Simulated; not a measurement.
## How well the gap of NaScSe2 (I-III-VI2 or I-V-VI2 ordering, started on the rocksalt lattice) (P4/nmm) can be computed

Wanted: the gap of NaScSe2 (I-III-VI2 or I-V-VI2 ordering, started on the rocksalt lattice) (P4/nmm) by functionals, hybrids and G0W0, carried to the basis limit, with what remains uncertain.

Method: density functionals, hybrids, G0W0, plane waves, PAW.

The structure was built from a prototype and need not be the compound's stable phase.

## (1) Starting point

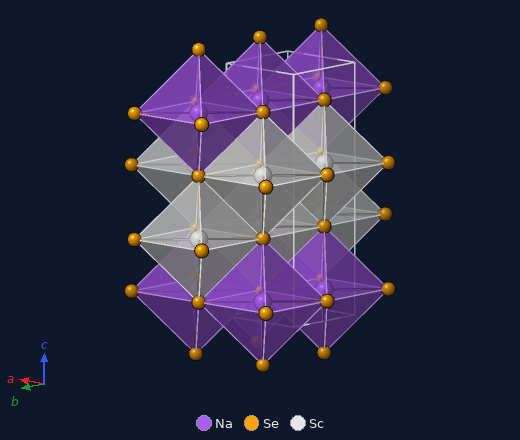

The cell as given, from a free direction (sodium purple, selenium orange, scandium white). 1×2×1 cells are drawn. Some periodic images of atoms are drawn too.

The start is a generated structure, not a measured one. The default PAW set here is soft_2. Its files were made with PBE.

## (2) Relaxing the structure

Gaps follow bond lengths, so the structure is brought to rest first.

This step: DFT, PBE, plane waves, PAW.

Input file input.yaml:

```yaml
crystal:
  lattice:
    - [4.1666952975, 0.0, 0.0]
    - [0.0, 4.1666952975, 0.0]
    - [0.0, 0.0, 11.785194]
  atoms:
    - { symbol: Na, position: [0.5, 0.0, 0.875] }
    - { symbol: Se, position: [0.5, 0.0, 0.125] }
    - { symbol: Na, position: [0.0, 0.5, 0.125] }
    - { symbol: Se, position: [0.0, 0.5, 0.375] }
    - { symbol: Sc, position: [0.5, 0.0, 0.375] }
    - { symbol: Se, position: [0.5, 0.0, 0.625] }
    - { symbol: Sc, position: [0.0, 0.5, 0.625] }
    - { symbol: Se, position: [0.0, 0.5, 0.875] }
kpoints:
  mp_grid: { grid: [6, 6, 2] }
hamiltonian:
  xc: pbe
scf:
  occupations: { method: fermi_dirac, width: 0.02 }
relax:
  f_tol: 0.01
  max_steps: 100
  cell: {}
```

Launch:

```
> dft run input.yaml --threads 4 --pin off --max-ram 17510MiB --backend cpu --events-out ev --progress --plain --runs-dir out
```

Numbers of over 12 decimals in the logs are rounded to 6 here.

The log of the run:

```text
Engine: dft, aarch64-unknown-linux-gnu
Pseudopotentials: kind: paw
Pseudopotential: Na, paw, valence charge 9, recommended cutoff 420 eV (normal), Na.paw
Pseudopotential: Se, paw, valence charge 16, recommended cutoff 420 eV (normal), Se.paw
Pseudopotential: Sc, paw, valence charge 11, recommended cutoff 420 eV (normal), Sc.paw
Functional definition: PBE
  parameter kappa = 0.804
  parameter beta = 0.066725
  exchange = pbe_x(kappa = kappa, mu = beta*pi^2/3)
  correlation = pbe_c(beta = beta)
Crystal: 8 atoms, lattice volume = 204.607 Å³
Basis set: ecut = 420 eV, 3943 PW (Γ), exchange–correlation on 60×60×160 points (8 copies of the dense FFT grid, shifted against one another)
Bands: 63, of which v1, the nominal top of the filled ones, is band 52 counted from 1 (51 counted from 0)
Symmetry: 16 space group operations
Space group: P4/nmm (ITA 129), of the structure as read, at distance tolerance 5.9e-5 Å
k-points: 20 of 72
Non-local potential: Na, projectors of the file, l = 0: 3, l = 1: 2, l = 2: 1
Non-local potential: Se, projectors of the file, l = 0: 2, l = 1: 2, l = 2: 3, l = 3: 1
Non-local potential: Sc, projectors of the file, l = 0: 3, l = 1: 2, l = 2: 3, l = 3: 1
PAW form: soft (Blöchl's): semilocal exchange-correlation on the pseudo side does not see the compensation charge
PAW one-centre angular grid: Na, 110 points (default); XC on 64 Gauss nodes
PAW one-centre angular grid: Se, 590 points (default); XC on 64 Gauss nodes
PAW one-centre angular grid: Sc, 590 points (default); XC on 64 Gauss nodes
Initial density: superposition of atomic densities (neutral atoms: chi_scale 0, normalization atom), corrected by the library's trained network
Initial wavefunctions: pseudopotential atomic-orbital guess
Functional: x = pbe(κ = 0.804, μ = 0.219515), c = pbe(β = 0.066725)
SCF iter   1: F=—  HF=-29130.427932 eV  |F-HF|=—  |Δ(HF+E_count)|=         —  Δρ=5.18e-3  dr2=5.08e-1  ethr=1.77e-3  ⟨swp⟩=6.3  Hψ=4167  notcnv=0  defer=2
preconditioner: auto → LDOS  [metal: Δε(μ)=0.032 eV  Ē_g=6.402 eV  σ=0.020 eV  W_gap=0.36  n_scr=56 (ndim 8)  ℏωp=14.7 eV  f_vac=0.013  D(μ)=5.89/eV (n_scr^D=48)  β→1.0]
SCF iter   2: F=—  HF=-29130.408758 eV  |F-HF|=—  |Δ(HF+E_count)|=   1.92e-2  Δρ=2.03e-3  dr2=1.90e-2  ethr=4.88e-4  ⟨swp⟩=1.9  Hψ=1524  notcnv=0  defer=36
SCF iter   3: F=—  HF=-29130.406229 eV  |F-HF|=—  |Δ(HF+E_count)|=   2.53e-3  Δρ=4.91e-4  dr2=2.00e-3  ethr=1.83e-5  ⟨swp⟩=2.0  Hψ=1959  notcnv=0  defer=52
SCF iter   4: F=—  HF=-29130.406128 eV  |F-HF|=—  |Δ(HF+E_count)|=   1.02e-4  Δρ=2.24e-4  dr2=4.88e-4  ethr=1.93e-6  ⟨swp⟩=2.0  Hψ=1488  notcnv=0  defer=52
[...]
basis re-selected at this cell: Δ(F+E_penalty+E_count) = +1.173e-3 eV, ΔP = +0.003 GPa vs the last step (what re-selecting the basis moved, of the pressure what is left beyond the Pulay correction that the steps carried, after the strain that the cell walked since its last selection, with what the two solves' SCF thresholds leave and, on support functions, any second-order correction that the steps lacked; it is no measure of the basis error at this ecutwfc). The dense FFT grid was sized anew with the basis: this SCF ran on 27×27×80 points, the steps before it on 30×30×80, so part of this shift can come from that change (see relax.cell in the input reference). [rest of the remark cut]
SCF converged after 7 iterations
Free energy (F): -29132.163142 eV
Harris-Foulkes:  -29132.163142 eV  (|F-HF|=7.28e-11)
Internal energy: -29132.162947 eV  (E = F + TS)
E sigma→0 (E₀):  -29132.163044 eV
Entropy (-TS):   -0.000195 eV (-0.024 meV/atom)
Fermi energy:    6.909918 eV
--- Per-component energies (eV) ---
  E_band       = -2298.192260
  E_kinetic    = 1242.183382
  E_local      = -14256.809924  (includes V_loc(G=0)·N_el)
  E_nonlocal   = -1993.522819
  E_hartree    = 6448.706396
  E_xc         = -708.418062
  E_vxc        = -757.731017  (∫ρ·V_xc dr)
  E_paw        = -10078.985180  (= ΣΔE_a)
  E_vpaw       = 570.277611  (= ΣTr[D̂ρ^β])
  E_aug_tail   = -0.002366  (compensation charges beyond the density's cutoff)
  E_ewald      = -9785.314374
  E_smearing   = -0.000195  (= −TS)
  E_closure    = -0.000000  (closes the sum)
  Σ components = -29132.163142   (vs F -29132.163142, Δ=0.00e0)
--- Forces (eV/Å), atoms counted from 1 ---
  atom   1  Na    -0.00000000     0.00000000     0.00060344
  atom   2  Se    -0.00000000     0.00000000     0.00133794
  atom   3  Na    -0.00000000     0.00000000    -0.00060344
  atom   4  Se    -0.00000000     0.00000000     0.00123221
  atom   5  Sc    -0.00000000     0.00000000     0.00107377
  atom   6  Se    -0.00000000     0.00000000    -0.00123221
  atom   7  Sc    -0.00000000     0.00000000    -0.00107377
  atom   8  Se    -0.00000000     0.00000000    -0.00133794
  max |Σ_I F_I| component: 2.60e-27 eV/Å
--- Stress (GPa, compression-positive) ---
       -0.018655       0.000000      -0.000000
        0.000000      -0.018655       0.000000
       -0.000000       0.000000       0.014977
  P = ⅓ Tr σ = -0.0074 GPa (-0.074 kbar)
--- Relaxed structure (7 steps of the walk, 6 accepted, 1 SCFs on fresh bases) ---
  F+E_penalty+E_count = -29132.16314168 eV   max|allowed force component| = 1.338e-3 eV/Å   (the final SCF, on the basis selected at the relaxed cell)
  cell:  # Å, volume = 188.3847 Å³
    - [4.012705, 0, 0.0]
    - [0, 4.012705, 0.0]
    - [0.0, 0.0, 11.699606]
  atoms:
    - { symbol: Na, position: [0.5, 0, 0.888028] }
    - { symbol: Se, position: [0.5, 0, 0.151310] }
    - { symbol: Na, position: [0, 0.5, 0.111972] }
    - { symbol: Se, position: [0, 0.5, 0.394422] }
    - { symbol: Sc, position: [0.5, 0, 0.361149] }
    - { symbol: Se, position: [0.5, 0, 0.605578] }
    - { symbol: Sc, position: [0, 0.5, 0.638851] }
    - { symbol: Se, position: [0, 0.5, 0.848690] }
```

Run time: 33 s. Hardware: 4 threads of Arm Neoverse V1, shared host; peak memory 0.73 GiB.

Relaxation path:

```tsv
step	energy less that of the first step (eV)	largest force component (eV/Å)	pressure (GPa)	volume (Å³)
1	0.0000	2.0609	-5.85	204.61
2	-1.5354	0.9220	-2.13	192.03
3	-0.9722	3.8897	4.13	185.90
4	-1.7138	0.4490	-0.41	187.77
5	-1.7541	0.1606	0.38	187.33
6	-1.7580	0.0212	0.02	188.31
7	-1.7583	0.0015	-0.01	188.38
8*	-1.7572	0.0013	-0.01	188.38
```

Relaxation steps marked * repeat the geometry before them on a plane-wave basis chosen anew for their cell, so energy and pressure can jump there. Relaxation step 3 was tried and not accepted.

The run keeps the 16 symmetry operations that it works with, so distortions that break them were not tested.

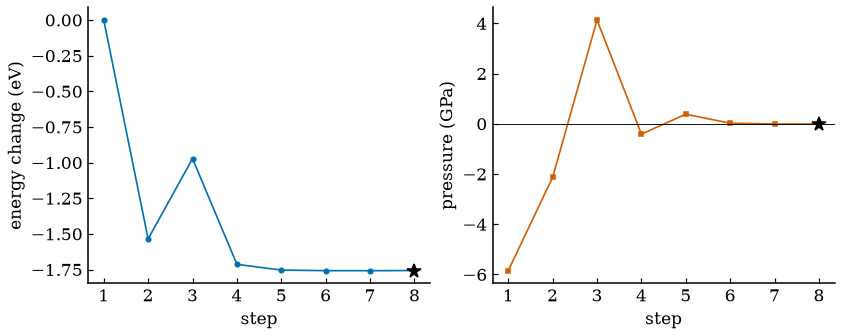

Energy and pressure along the relaxation. Stars mark steps on a basis chosen anew.

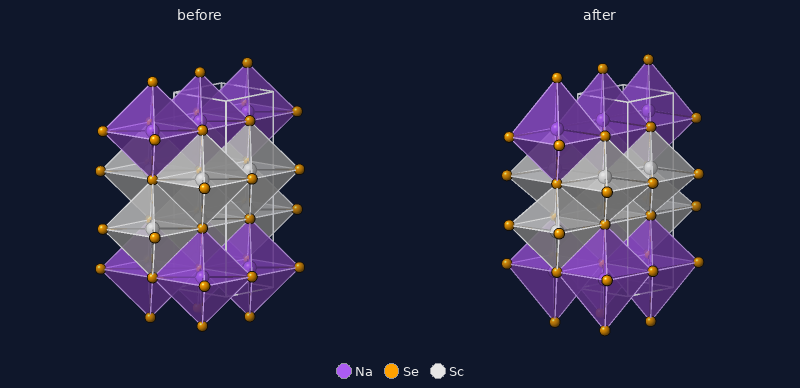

Before and after, at one scale.

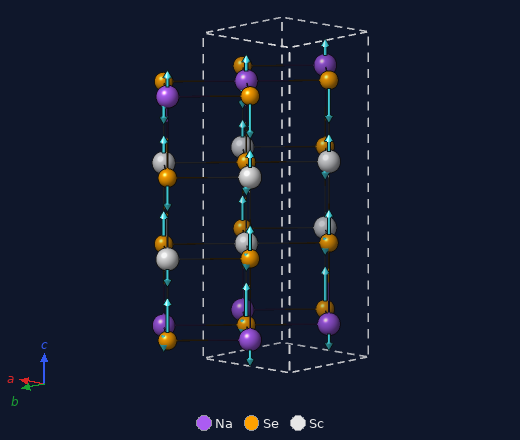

Displacements in the relaxation, exaggerated, measured against the changing cell; the longest in the cell stands for 0.31 Å. 1×2×1 cells are drawn. Some periodic images of atoms are drawn too.

```tsv
conventional cell, symmetrised	before	after	change
a (Å)	4.167	4.013	-3.7 %
b (Å)	4.167	4.013	-3.7 %
c (Å)	11.785	11.700	-0.7 %
volume (Å³/atom)	25.58	23.55	-7.9 %
```

The atoms that moved most (Å, as changes of fractional coordinates times the final cell):

```tsv
atom	dx	dy	dz	length
Se2	0.000	0.000	0.308	0.308
Se8	0.000	0.000	-0.308	0.308
Se6	0.000	0.000	-0.227	0.227
Se4	0.000	0.000	0.227	0.227
Sc7	0.000	0.000	0.162	0.162
Sc5	0.000	0.000	-0.162	0.162
Na3	0.000	0.000	-0.152	0.152
Na1	0.000	0.000	0.152	0.152
```

The relaxed structure:

```cif
data_structure
_symmetry_space_group_name_H-M 'P 1'
_symmetry_Int_Tables_number 1
_cell_length_a 4.0127
_cell_length_b 4.0127
_cell_length_c 11.6996
_cell_angle_alpha 90.000
_cell_angle_beta 90.000
_cell_angle_gamma 90.000
_cell_volume 188.38
loop_
_atom_site_label
_atom_site_type_symbol
_atom_site_fract_x
_atom_site_fract_y
_atom_site_fract_z
_atom_site_occupancy
Na1 Na 0.50000 0.00000 0.88803 1
Se2 Se 0.50000 0.00000 0.15131 1
Na3 Na 0.00000 0.50000 0.11197 1
Se4 Se 0.00000 0.50000 0.39442 1
Sc5 Sc 0.50000 0.00000 0.36115 1
Se6 Se 0.50000 0.00000 0.60558 1
Sc7 Sc 0.00000 0.50000 0.63885 1
Se8 Se 0.00000 0.50000 0.84869 1
```

## (3) PBE bands

The cheap functional maps the bands first; the places of the edges decide which points the dearer methods must see.

Input file input.yaml:

```yaml
crystal:
  lattice:
    - [4.0127046193, 0.0, 0.0]
    - [0.0, 4.0127046193, 0.0]
    - [0.0, 0.0, 11.6996061728]
  atoms:
    - { symbol: Na, position: [0.5, 0.0, 0.8880275922] }
    - { symbol: Se, position: [0.5, 0.0, 0.1513099222] }
    - { symbol: Na, position: [0.0, 0.5, 0.1119724078] }
    - { symbol: Se, position: [0.0, 0.5, 0.3944215244] }
    - { symbol: Sc, position: [0.5, 0.0, 0.3611485086] }
    - { symbol: Se, position: [0.5, 0.0, 0.6055784756] }
    - { symbol: Sc, position: [0.0, 0.5, 0.6388514914] }
    - { symbol: Se, position: [0.0, 0.5, 0.8486900778] }
kpoints:
  mp_grid: { grid: [6, 6, 2] }
  band_path:
    path:
      - [[0.0, 0.0, 0.0], [0.0, 0.5, 0.0], [0.5, 0.5, 0.0], [0.0, 0.0, 0.0], [0.0, 0.0, 0.5], [0.0, 0.5, 0.5], [0.5, 0.5, 0.5], [0.0, 0.0, 0.5]]
      - [[0.0, 0.5, 0.0], [0.0, 0.5, 0.5]]
      - [[0.5, 0.5, 0.0], [0.5, 0.5, 0.5]]
    npoints: 10
hamiltonian:
  xc: pbe
scf:
  occupations: { method: fermi_dirac, width: 0.02 }
  n_extra_bands: 6
output:
  eigenvalues: true
  forces: true
  stress: true
  write_density: true
  write_potential: true
  elf: true
  volumetric_format: npy
```

The log of the run:

```text
[...]
Crystal: 8 atoms, lattice volume = 188.385 Å³
Basis set: ecut = 420 eV, 3687 PW (Γ), exchange–correlation on 54×54×160 points (8 copies of the dense FFT grid, shifted against one another)
Bands: 58, of which v1, the nominal top of the filled ones, is band 52 counted from 1 (51 counted from 0)
Symmetry: 16 space group operations
[...]
k-points: 20 of 72
[...]
SCF iter   1: F=—  HF=-29132.167311 eV  |F-HF|=—  |Δ(HF+E_count)|=         —  Δρ=2.47e-3  dr2=3.30e-2  ethr=1.77e-3  ⟨swp⟩=6.0  Hψ=4129  notcnv=0
[...]
SCF iter   7: F=-29132.163142 eV  HF=-29132.163142 eV  |F-HF|=6.15e-8  |Δ(HF+E_count)|=   2.50e-7  Δρ=5.88e-6  dr2=9.46e-8  ethr=9.62e-11  ⟨swp⟩=10.8  Hψ=9471  notcnv=0
SCF 1 converged in 7 iterations: F = -29132.163142 eV  dr2 = 9.46e-8
[...]
NSCF: frozen V_eff on 93 k-points
SCF converged after 7 iterations
Free energy (F): -29132.163142 eV
[...]
Internal energy: -29132.162947 eV  (E = F + TS)
E sigma→0 (E₀):  -29132.163044 eV
Entropy (-TS):   -0.000195 eV (-0.024 meV/atom)
Fermi energy:    6.909938 eV
[...]
--- Forces (eV/Å), atoms counted from 1 ---
  atom   1  Na    -0.00000000     0.00000000     0.00054801
  atom   2  Se     0.00000000     0.00000000     0.00127874
  atom   3  Na    -0.00000000     0.00000000    -0.00054801
  atom   4  Se     0.00000000     0.00000000     0.00114427
  atom   5  Sc     0.00000000    -0.00000000     0.00107315
  atom   6  Se    -0.00000000     0.00000000    -0.00114427
  atom   7  Sc     0.00000000    -0.00000000    -0.00107315
  atom   8  Se    -0.00000000     0.00000000    -0.00127874
  max |Σ_I F_I| component: 4.34e-19 eV/Å
--- Stress (GPa, compression-positive) ---
       -0.018569       0.000000      -0.000000
        0.000000      -0.018569       0.000000
       -0.000000       0.000000       0.014924
  P = ⅓ Tr σ = -0.0074 GPa (-0.074 kbar)
--- Band table (eV; the first three rows and the last of 20) ---
  k-point 0: bands = [... 48 lower, 6.4806, 6.4806, 6.7838, 6.7838, 6.9953, 7.4615, 8.3599, 8.5281, ... 2 higher]
  k-point 1: bands = [... 48 lower, 6.6271, 6.6271, 6.6372, 6.6372, 6.9958, 7.4607, 8.3599, 8.5281, ... 2 higher]
  k-point 2: bands = [... 48 lower, 6.1828, 6.5357, 6.5646, 6.7674, 7.6082, 7.9258, 8.6836, 8.8945, ... 2 higher]
  k-point 19: bands = [... 48 lower, 5.1765, 5.1765, 5.6576, 5.6576, 8.7192, 8.7192, 8.9083, 8.9083, ... 2 higher]
```

Run time: 10 s. Hardware: 4 threads; peak memory 0.89 GiB.

This step gave:

```yaml
pressure: -0.007405 GPa
filled_bands: 52
gap: 0.2011 eV
valence_top_at: k = (0.000, 0.400, 0.000)
conduction_bottom_at: Γ
least_direct_gap: 0.2115 eV
```

The gap is indirect, with the least direct gap 0.010 eV higher.

The electronic bands at the labelled points (eV, zero at the top of the highest nominally filled band):

```tsv
point	band 49	band 50	band 51	band 52	band 53	band 54	band 55	band 56
Γ	-0.31	-0.31	-0.01	-0.01	0.20	0.67	1.57	1.73
X	-1.32	-1.32	-0.02	-0.02	2.31	2.31	2.38	2.38
M	-1.33	-1.33	-1.08	-1.08	1.65	1.65	2.35	2.35
Γ	-0.31	-0.31	-0.01	-0.01	0.20	0.67	1.57	1.73
Z	-0.17	-0.17	-0.16	-0.16	0.20	0.67	1.57	1.73
R	-0.94	-0.94	-0.02	-0.02	2.19	2.19	2.37	2.37
A	-1.62	-1.62	-1.14	-1.14	1.93	1.93	2.11	2.11
Z	-0.17	-0.17	-0.16	-0.16	0.20	0.67	1.57	1.73
jump to X	-1.32	-1.32	-0.02	-0.02	2.31	2.31	2.38	2.38
R	-0.94	-0.94	-0.02	-0.02	2.19	2.19	2.37	2.37
jump to M	-1.33	-1.33	-1.08	-1.08	1.65	1.65	2.35	2.35
A	-1.62	-1.62	-1.14	-1.14	1.93	1.93	2.11	2.11
```

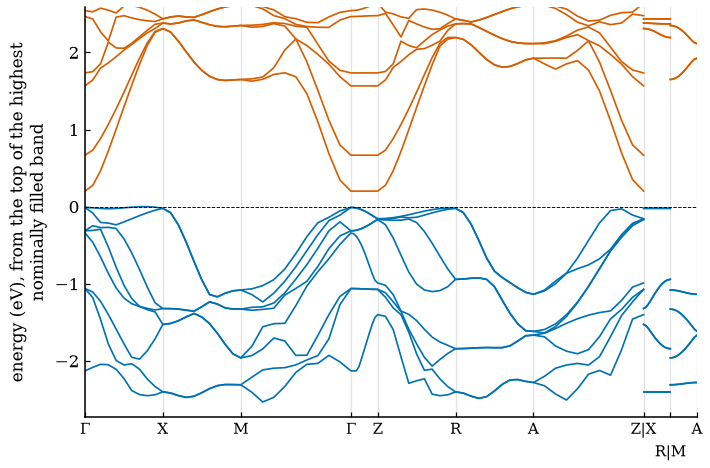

Electronic bands along the path; lines of filled and empty bands in two colours.

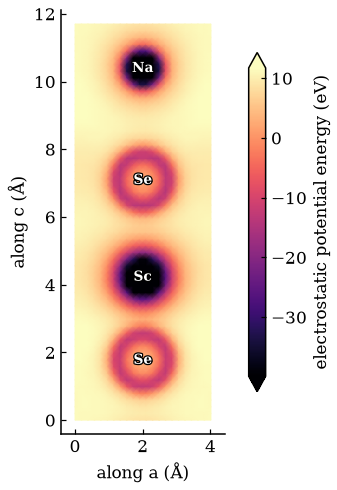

Electrostatic potential energy in the ac plane at fractional y = 0.000, with atoms of Na and Se and Sc within 0.2 Å of it. With pseudopotentials it is smooth inside the atoms' cores, unlike the true potential.

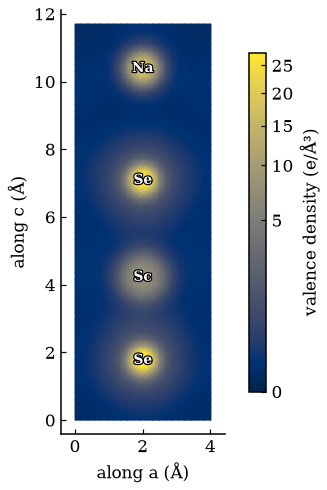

Valence density in the ac plane at fractional y = 0.000, with atoms of Na and Se and Sc within 0.2 Å of it. It is the smooth field of the valence electrons, not physical close to the nuclei. The colour scale is stretched toward low values.

## (4) PBE+SOC

Spin-orbit coupling can split or shift the edges; a non-collinear run measures by how much.

This step: DFT, PBE with spin-orbit coupling, plane waves, PAW.

input.yaml, the sections that differ from step 3:

```yaml
kpoints:
  mp_grid: { grid: [6, 6, 2] }
  band_path:
    path:
      - [0.0, 0.0, 0.0]
      - [0.0, 0.5, 0.0]
      - [0.5, 0.5, 0.0]
      - [0.0, 0.0, 0.5]
      - [0.0, 0.5, 0.5]
      - [0.5, 0.5, 0.5]
      - [0.0, 0.4, 0.0]
    npoints: 1
scf:
  occupations: { method: fermi_dirac, width: 0.02 }
  n_extra_bands: 12
magnetization:
  noncollinear: true
  spin_orbit: true
output:
  eigenvalues: true
  forces: true
  stress: true
# crystal, hamiltonian: as in step 3
```

The log of the run:

```text
[...]
non-collinear run that drives no moment, with spin-orbit: no starting moment large enough to seed its density (crystal.atoms[].spin), no starting occupations that ask for one, no magnetisation constraint and no magnetic field, so the semilocal B_xc is pinned to zero
Crystal: 8 atoms, lattice volume = 188.385 Å³
[...]
k-point 0: bands = [... 100 lower, 6.7459, 6.7459, 6.8951, 6.8951, 6.9985, 6.9985, 7.4647, 7.4647, ... 8 higher]
  k-point 1: bands = [... 100 lower, 6.7382, 6.7382, 6.7388, 6.7388, 6.9989, 6.9989, 7.4639, 7.4639, ... 8 higher]
  k-point 2: bands = [... 100 lower, 6.6046, 6.6046, 6.8026, 6.8026, 7.6119, 7.6119, 7.9295, 7.9295, ... 8 higher]
  k-point 19: bands = [... 100 lower, 5.6812, 5.6812, 5.6812, 5.6812, 8.7197, 8.7197, 8.7197, 8.7197, ... 8 higher]
[key lines of the parts left out:]
SCF converged after 11 iterations
Magnetization: |M| = 0.0000 μB,  M = (+0.0000, +0.0000, +0.0000) μB
Free energy (F): -29132.968734 eV
Fermi energy:    6.940710 eV
P = ⅓ Tr σ = -0.0030 GPa (-0.030 kbar)
```

Elapsed: 54 s, on 4 threads; peak memory 1.8 GiB.

This step gave:

* pressure: -0.003023 GPa
* gap: 0.1034 eV
* valence top at: Γ
* conduction bottom at: Γ
* least direct gap: 0.1034 eV

The gap stands −0.10 eV against PBE, and the valence top moves to Γ.

(Part 1 of 2 ends here.)

[Paths, hosts, dates, memory and timing lines, banners, echoed tables and standing remarks are left out of the program output.]

[Logs are printed without paths, hosts, clocks, repeated set-up lines and the standing remarks that a program may print on its own settings, such as how far it seeks lower states.]

[Runs of the session that timed out or met a known fault of the program may be left out.]

[Cells called generated may have been cut or substituted from an entry of the Crystallography Open Database or the Materials Project.]

[Hosts, paths, dates, database ids (printed as entryN), source tags and the programs' standing remarks are cut or masked in the printed files.]
